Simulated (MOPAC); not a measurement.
Run report: CH7N2Si, frequency calculation (part 1 of 3)

- system: CH7N2Si, multiplicity 2, SMILES C[Si](N)N
- method: PM6-D3H4, unrestricted, dispersion D3H4 (MOPAC 23.2.5)

The geometry was optimised with PM6-D3H4.

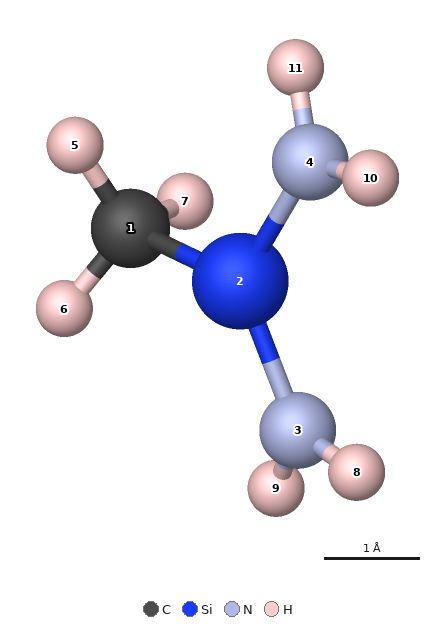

The input geometry (ball-and-stick view, seen at a tilt; atoms are numbered from 1 in the order of the input).

Input (calc.mop)
```
PM6-D3H4 DOUBLET THERMO(200,600,200) FORCE AUX(PRECISION=6) THREADS=1

C[Si](N)N
C -0.600697 1 1.415506 1 -0.298946 1
Si 0.367594 1 -0.107505 1 0.117356 1
N -0.001134 1 -0.791543 1 1.622836 1
N 1.021597 1 -0.922175 1 -1.216244 1
H -0.067867 1 1.958822 1 -1.117028 1
H -0.644039 1 2.060030 1 0.613116 1
H -1.630172 1 1.140813 1 -0.625840 1
H 0.481068 1 -1.613175 1 1.989770 1
H -0.705735 1 -0.422288 1 2.264764 1
H 1.599607 1 -1.758641 1 -1.123512 1
H 0.901420 1 -0.625726 1 -2.187039 1
```

Command:
```bash
mopac calc.mop
```

Log
```
MOPAC v23.2.5
PM6-D3H4 CALCULATION RESULTS

 *  PM6-D3H4   - CORRECT DISPERSION AND HYDROGEN BOND TERMS USING THE D3H4 METHOD
 *  DOUBLET    - SPIN STATE DEFINED AS A DOUBLET
 *  FORCE      - FORCE CALCULATION SPECIFIED
 *  THREADS=1  - MULTI-THREADING NOT USED
 *  AUX        - OUTPUT AUXILIARY INFORMATION
 *  THERMO     - THERMODYNAMIC QUANTITIES TO BE CALCULATED
PM6-D3H4 DOUBLET THERMO(200,600,200) FORCE AUX(PRECISION=6) THREADS=1

 C[Si](N)N
   ATOM   CHEMICAL          X               Y               Z
  NUMBER   SYMBOL      (ANGSTROMS)     (ANGSTROMS)     (ANGSTROMS)

     1       C         -0.60069700  *   1.41550600  *  -0.29894600  *
     2      Si          0.36759400  *  -0.10750500  *   0.11735600  *
     3       N         -0.00113400  *  -0.79154300  *   1.62283600  *
     4       N          1.02159700  *  -0.92217500  *  -1.21624400  *
     5       H         -0.06786700  *   1.95882200  *  -1.11702800  *
     6       H         -0.64403900  *   2.06003000  *   0.61311600  *
     7       H         -1.63017200  *   1.14081300  *  -0.62584000  *
     8       H          0.48106800  *  -1.61317500  *   1.98977000  *
     9       H         -0.70573500  *  -0.42228800  *   2.26476400  *
    10       H          1.59960700  *  -1.75864100  *  -1.12351200  *
    11       H          0.90142000  *  -0.62572600  *  -2.18703900  *

          CARTESIAN COORDINATES

    NO.       ATOM           X           Y           Z

     1         C         -0.6007      1.4155     -0.2989
     2        Si          0.3676     -0.1075      0.1174
     3         N         -0.0011     -0.7915      1.6228
     4         N          1.0216     -0.9222     -1.2162
     5         H         -0.0679      1.9588     -1.1170
     6         H         -0.6440      2.0600      0.6131
     7         H         -1.6302      1.1408     -0.6258
     8         H          0.4811     -1.6132      1.9898
     9         H         -0.7057     -0.4223      2.2648
    10         H          1.5996     -1.7586     -1.1235
    11         H          0.9014     -0.6257     -2.1870

           Empirical Formula: C H7 N2 Si  =    11 atoms

      MOLECULAR POINT GROUP   :   Cs

 DOUBLET STATE CALCULATION

          UHF CALCULATION, NO. OF ALPHA ELECTRONS =   13
                           NO. OF BETA  ELECTRONS =   12

          HEAT OF FORMATION =       3.450931 KCALS/MOLE

          CARTESIAN COORDINATE DERIVATIVES

   NUMBER  ATOM         X            Y            Z

     1       C      0.004318    -0.005556     0.004095
     2      Si      0.019350    -0.000454    -0.003356
     3       N     -0.000295    -0.015380    -0.018430
     4       N     -0.035485     0.000555    -0.015787
     5       H     -0.001229    -0.018923     0.013189
     6       H     -0.009644     0.016166    -0.006984
     7       H     -0.000391     0.006175    -0.008700
     8       H      0.008884     0.000013     0.006197
     9       H     -0.006577     0.007760     0.018256
    10       H      0.012389     0.005928     0.008915
    11       H      0.008681     0.003718     0.002605

 DIPOLE           X         Y         Z       TOTAL
 POINT-CHG.     1.137     0.049     0.238     1.162
 HYBRID        -0.401     0.138     0.716     0.832
 SUM            0.736     0.188     0.955     1.220

          GRADIENT NORM =   0.06713

          TIME FOR SCF CALCULATION =    0.01

          TIME FOR DERIVATIVES     =    0.00

          MOLECULAR WEIGHT =   75.17

          ROTATIONAL CONSTANTS IN CM(-1)

          A =    0.21267273   B =    0.19821636   C =    0.10599400

           PRINCIPAL MOMENTS OF INERTIA IN UNITS OF 10**(-40)*GRAM-CM**2

          A =      131.6236   B =      141.2232   C =      264.0975

          ORIENTATION OF MOLECULE IN FORCE CALCULATION

    NO.       ATOM         X         Y         Z

     1          C      -1.7828   -0.0248   -0.1261
     2         Si       0.0693   -0.0248   -0.1261
     3          N       0.7774    1.5143   -0.1261
     4          N       0.7814   -1.4515    0.4463
     5          H      -2.1349   -1.0321   -0.4573
     6          H      -2.1305    0.7512   -0.8514
     7          H      -2.1686    0.2016    0.8947
     8          H       1.7876    1.6581   -0.1589
     9          H       0.2497    2.3897   -0.1140
    10          H       1.7922   -1.5925    0.4721
    11          H       0.2566   -2.2625    0.7802

    FIRST DERIVATIVES WILL BE USED IN THE CALCULATION OF SECOND DERIVATIVES

          ESTIMATED TIME TO COMPLETE CALCULATION =        1.03 SECONDS

    FOR POINT-GROUP Cs   THERE ARE   2 UNIQUE SYMMETRY FUNCTIONS.

 STEP:   1 TIME =     0.01 SECS, INTEGRAL =      0.01 TIME LEFT: 172799.97
 STEP:   2 TIME =     0.01 SECS, INTEGRAL =      0.02 TIME LEFT: 172799.96
 STEP:   3 TIME =     0.01 SECS, INTEGRAL =      0.04 TIME LEFT: 172799.95
 STEP:   4 TIME =     0.01 SECS, INTEGRAL =      0.05 TIME LEFT: 172799.94
 STEP:   5 TIME =     0.01 SECS, INTEGRAL =      0.06 TIME LEFT: 172799.93
 STEP:   6 TIME =     0.01 SECS, INTEGRAL =      0.07 TIME LEFT: 172799.91
 STEP:   7 TIME =     0.01 SECS, INTEGRAL =      0.08 TIME LEFT: 172799.90
 STEP:   8 TIME =     0.01 SECS, INTEGRAL =      0.09 TIME LEFT: 172799.89
 STEP:   9 TIME =     0.02 SECS, INTEGRAL =      0.11 TIME LEFT: 172799.88
 STEP:  10                       INTEGRAL =      0.11 TIME LEFT: 172799.88
 STEP:  11                       INTEGRAL =      0.11 TIME LEFT: 172799.88
 STEP:  12                       INTEGRAL =      0.11 TIME LEFT: 172799.88
 STEP:  13 TIME =     0.01 SECS, INTEGRAL =      0.11 TIME LEFT: 172799.87
 STEP:  14 TIME =     0.01 SECS, INTEGRAL =      0.12 TIME LEFT: 172799.86
 STEP:  15 TIME =     0.01 SECS, INTEGRAL =      0.14 TIME LEFT: 172799.85
 STEP:  16                       INTEGRAL =      0.14 TIME LEFT: 172799.85
 STEP:  17                       INTEGRAL =      0.14 TIME LEFT: 172799.85
 STEP:  18                       INTEGRAL =      0.14 TIME LEFT: 172799.85
 STEP:  19 TIME =     0.01 SECS, INTEGRAL =      0.15 TIME LEFT: 172799.84
 STEP:  20 TIME =     0.01 SECS, INTEGRAL =      0.16 TIME LEFT: 172799.83
 STEP:  21 TIME =     0.01 SECS, INTEGRAL =      0.17 TIME LEFT: 172799.82
 STEP:  22 TIME =     0.01 SECS, INTEGRAL =      0.18 TIME LEFT: 172799.81
 STEP:  23 TIME =     0.01 SECS, INTEGRAL =      0.19 TIME LEFT: 172799.80
 STEP:  24 TIME =     0.01 SECS, INTEGRAL =      0.20 TIME LEFT: 172799.79
 STEP:  25 TIME =     0.01 SECS, INTEGRAL =      0.21 TIME LEFT: 172799.77
 STEP:  26 TIME =     0.01 SECS, INTEGRAL =      0.22 TIME LEFT: 172799.76
 STEP:  27 TIME =     0.01 SECS, INTEGRAL =      0.23 TIME LEFT: 172799.75
 STEP:  28                       INTEGRAL =      0.23 TIME LEFT: 172799.75
 STEP:  29                       INTEGRAL =      0.23 TIME LEFT: 172799.75
 STEP:  30                       INTEGRAL =      0.23 TIME LEFT: 172799.75
 STEP:  31                       INTEGRAL =      0.23 TIME LEFT: 172799.75
 STEP:  32                       INTEGRAL =      0.23 TIME LEFT: 172799.75
 STEP:  33                       INTEGRAL =      0.23 TIME LEFT: 172799.75

(To convert to Hartree/Bohr^2, multiply by (10^(-21) x N x a0^2)/(4.184 x 627.51) =  0.0642)

           FORCE MATRIX IN MILLIDYNES/ANGSTROM

                  C  1      Si  2       N  3       N  4       H  5       H  6
 ------------------------------------------------------------------------------
     C    1   9.364507
    Si    2   2.719225  10.035791
     N    3   0.252826   4.165885   9.694729
     N    4   0.252093   4.169899   0.164742   9.694729
     H    5   3.377909   0.415578   0.040711   0.035427   4.166018
     H    6   3.375789   0.414307   0.034812   0.040944   0.556120   4.166018
     H    7   3.396801   0.406562   0.028987   0.028258   0.557841   0.557108
     H    8   0.040253   0.454834   3.873748   0.045551   0.008237   0.006101
     H    9   0.064794   0.495085   3.812077   0.022639   0.008077   0.025761
     H   10   0.040960   0.452479   0.045436   3.875207   0.006060   0.008236
     H   11   0.064818   0.493588   0.023548   3.813478   0.026226   0.008167

                  H  7       H  8       H  9       H 10       H 11
 ------------------------------------------------------------------
     H    7   4.179013
     H    8   0.006811   4.516900
     H    9   0.012949   0.788690   4.477058
     H   10   0.007019   0.023647   0.005846   4.516900
     H   11   0.012338   0.005848   0.007306   0.788690   4.477058

          HEAT OF FORMATION =       3.450931 KCALS/MOLE

          ZERO POINT ENERGY      48.432 KCAL/MOL

           NORMAL COORDINATE ANALYSIS (Total motion = 1 Angstrom)

   Root No.       1         2         3         4         5         6         7         8

                 1 A"      1 A'      2 A"      2 A'      3 A'      3 A"      4 A"      4 A'

                  92.8     129.2     154.5     182.7     249.5     371.0     530.2     583.6

           1   -0.0011   -0.0177    0.0001    0.0407   -0.0076    0.0002   -0.0005   -0.0022
           2    0.0608   -0.0076   -0.0083   -0.0001   -0.0035   -0.0160    0.0417   -0.0085
           3   -0.0118   -0.0356    0.0015   -0.0037   -0.0175    0.0032   -0.0083   -0.0433
           4    0.0004   -0.0216   -0.0001    0.0467   -0.0084   -0.0001    0.0001    0.0022
           5   -0.0301    0.0163    0.0050    0.0068    0.0028    0.0105   -0.0052    0.0019
           6    0.0063    0.0841   -0.0009    0.0310    0.0152   -0.0021    0.0010    0.0096
           7   -0.0443    0.0258    0.0063   -0.0558    0.0090    0.0130    0.0088   -0.0048
           8   -0.0076   -0.0125    0.0014    0.0533   -0.0053    0.0034   -0.0125    0.0074
           9    0.0051   -0.0490    0.0047   -0.0351   -0.0023    0.0167    0.0007    0.0062
          10    0.0448    0.0246   -0.0062   -0.0541    0.0088   -0.0130   -0.0086   -0.0044
          11   -0.0079   -0.0060   -0.0005   -0.0643    0.0043   -0.0036   -0.0119   -0.0047
          12   -0.0028   -0.0503   -0.0049   -0.0121   -0.0042   -0.0166    0.0042    0.0083
          13   -0.1171    0.0214    0.0273    0.0459    0.0264    0.0631    0.1747   -0.1558
          14    0.0850   -0.0155   -0.0161   -0.0010   -0.0110   -0.1244   -0.0329    0.0255
          15    0.0567   -0.0549   -0.0088   -0.0057   -0.0373    0.2587   -0.0127    0.0489
          16    0.1148    0.0196   -0.0268    0.0458    0.0262   -0.0580   -0.1733   -0.1554
          17    0.0610   -0.0063   -0.0124    0.0002   -0.0030   -0.2141   -0.0310   -0.0100
          18   -0.0853   -0.0557    0.0142   -0.0059   -0.0389   -0.1927    0.0246    0.0561
          19   -0.0033   -0.0855    0.0004    0.0299   -0.0700   -0.0039    0.0008    0.2827
          20    0.1794   -0.0142   -0.0297   -0.0010   -0.0093    0.2463   -0.0444    0.0193
          21   -0.0350   -0.0592    0.0057   -0.0074   -0.0425   -0.0478    0.0084    0.0776
          22   -0.0494    0.0327    0.0115   -0.0701    0.0083    0.0132   -0.0184    0.0065
          23    0.0302   -0.0433    0.0090    0.1317   -0.0345    0.0003    0.1197   -0.0597
          24    0.0457    0.0186    0.2284   -0.1035   -0.1867    0.0135   -0.0248   -0.0544
          25   -0.0775    0.0480   -0.0065   -0.1223    0.0402    0.0142   -0.1125    0.0547
          26   -0.0271    0.0037   -0.0029    0.0142    0.0101    0.0046   -0.0774    0.0396
          27   -0.0297   -0.2033   -0.2087   -0.0008    0.1881    0.0223    0.0013   -0.0123
          28    0.0491    0.0300   -0.0103   -0.0657    0.0082   -0.0131    0.0145    0.0051
          29    0.0125    0.0478   -0.0773   -0.1631   -0.0378   -0.0053    0.1211    0.0351
          30   -0.0545    0.0028   -0.2149   -0.0462   -0.1861   -0.0124   -0.0217   -0.0731
          31    0.0787    0.0472    0.0055   -0.1221    0.0391   -0.0142    0.1147    0.0562
          32   -0.0125   -0.0783    0.0755   -0.0169    0.0624   -0.0047   -0.0686   -0.0397
          33    0.0355   -0.1890    0.1941    0.0058    0.1779   -0.0223    0.0272    0.0026

   Root No.       9        10        11        12        13        14        15        16

                 5 A"      5 A'      6 A"      6 A'      7 A'      8 A'      7 A"      9 A'

                 609.0     628.9     643.6     650.1     685.4     886.9    1002.7    1235.5

           1   -0.0000    0.0323    0.0002   -0.0070    0.1067   -0.0679    0.0002    0.0856
           2    0.0025    0.0029   -0.0376   -0.0016   -0.0011   -0.0000   -0.0115    0.0023
           3   -0.0005    0.0122    0.0075   -0.0077   -0.0054    0.0071    0.0021    0.0049
           4    0.0000   -0.0022    0.0000    0.0014   -0.0226    0.0847   -0.0018   -0.0084
           5   -0.0006   -0.0008    0.0032    0.0020    0.0023    0.0033    0.1179   -0.0001
           6    0.0001   -0.0040   -0.0007    0.0104    0.0133    0.0103   -0.0229   -0.0001
           7   -0.0006   -0.0275    0.0337    0.0027   -0.0278   -0.0423   -0.0391    0.0013
           8   -0.0023    0.0162    0.0045   -0.0025   -0.0711   -0.0673   -0.1049    0.0033
           9   -0.0419   -0.0066   -0.0008   -0.0360    0.0024    0.0028    0.0007   -0.0005
          10    0.0004   -0.0266   -0.0337    0.0029   -0.0283   -0.0438    0.0422    0.0015
          11    0.0135   -0.0182    0.0027   -0.0111    0.0672    0.0625   -0.0962   -0.0033
          12    0.0397    0.0001   -0.0006   -0.0344   -0.0244   -0.0222    0.0386    0.0004
          13    0.0156    0.0784   -0.1546   -0.0392    0.0969   -0.0895   -0.0694   -0.2745
          14   -0.0053   -0.0120    0.0290    0.0066   -0.0088    0.0193    0.0193    0.1052
          15    0.0038   -0.0076    0.0057    0.0097    0.0080    0.0018    0.0058    0.0046
          16   -0.0154    0.0773    0.1531   -0.0392    0.0992   -0.0890    0.0690   -0.2713
          17   -0.0068    0.0102    0.0295   -0.0036    0.0116   -0.0208    0.0178   -0.1040
          18   -0.0015   -0.0119   -0.0168    0.0118    0.0032    0.0094   -0.0134    0.0455
          19    0.0000   -0.0303   -0.0010    0.0524    0.1752   -0.1405   -0.0001   -0.2749
          20   -0.0022   -0.0031    0.0240    0.0040    0.0078   -0.0078    0.0035   -0.0249
          21    0.0004   -0.0129   -0.0046    0.0165    0.0284   -0.0282   -0.0009   -0.1050
          22    0.0051    0.0105    0.0030    0.0055   -0.0371   -0.0227   -0.0360    0.0005
          23    0.0099   -0.1675    0.1566    0.0223   -0.0189   -0.1387   -0.0828   -0.0046
          24    0.2144    0.0517   -0.0025    0.1923   -0.0122   -0.0003   -0.0038    0.0009
          25   -0.0002    0.1417   -0.0977   -0.0088   -0.0813    0.0073   -0.0974   -0.0024
          26   -0.0047    0.1063   -0.0654   -0.0100   -0.0969   -0.0374   -0.1241   -0.0010
          27    0.2236    0.0056    0.0082    0.1905    0.0142   -0.0099    0.0012    0.0014
          28   -0.0041    0.0053   -0.0074    0.0050   -0.0355   -0.0263    0.0384    0.0005
          29   -0.0713    0.1742    0.1468    0.0514    0.0164    0.1284   -0.0740    0.0046
          30   -0.2024   -0.0145   -0.0563    0.1866   -0.0195   -0.0520    0.0346   -0.0012
          31    0.0017    0.1444    0.1013   -0.0103   -0.0796    0.0070    0.1011   -0.0024
          32   -0.0881   -0.0916   -0.0620    0.0804    0.0924    0.0314   -0.1124    0.0012
          33   -0.2056    0.0441    0.0169    0.1729   -0.0224   -0.0228    0.0448    0.0005

   Root No.      17        18        19        20        21        22        23        24

                 8 A"     10 A'      9 A"     11 A'     10 A"     12 A'     11 A"     13 A'

                1341.9    1370.2    1600.2    1607.5    2643.3    2656.7    2743.5    2745.3
```

Run time: the MOPAC run behind this (11 atoms in its input) needed 0.3 s of wall time on one thread of Intel Xeon Platinum 8259CL (Skylake/Cascade Lake). The host was shared, so the time is rough.
